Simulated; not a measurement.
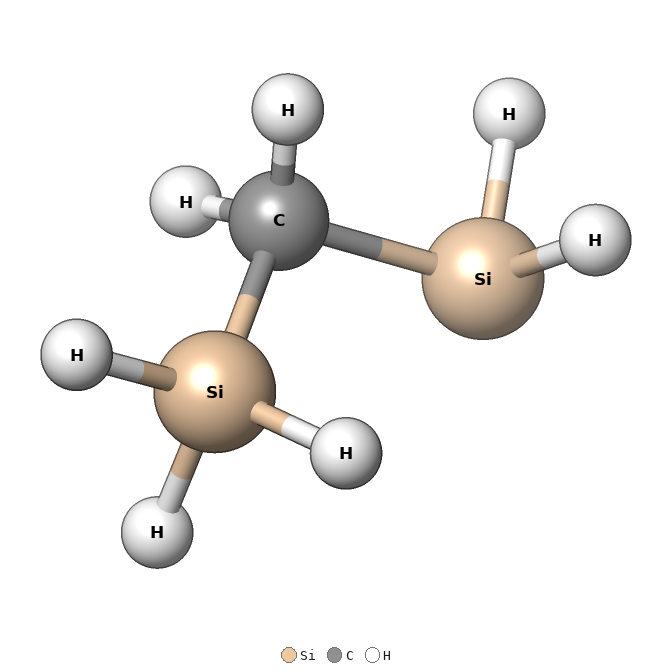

State: charge −1, singlet. The computed structure is the end point of a PBE0-D4/def2-TZVPD optimisation. No frequency run is at hand to confirm it as a minimum. Level of theory: RKS PBE0-D4/def2-TZVPPD.

> Give the dispersion correction at this level.

−21.9 kJ/mol.

> Estimate the HOMO energy (Kohn–Sham orbital).

−0.10 eV.

A run of the PBE0-D4/def2-TZVPPD calculation behind this (10 atoms in its input) took 4.7 s of wall time on 2 threads of Arm Neoverse V2. The host was shared, so the time is rough. The program was a development build.
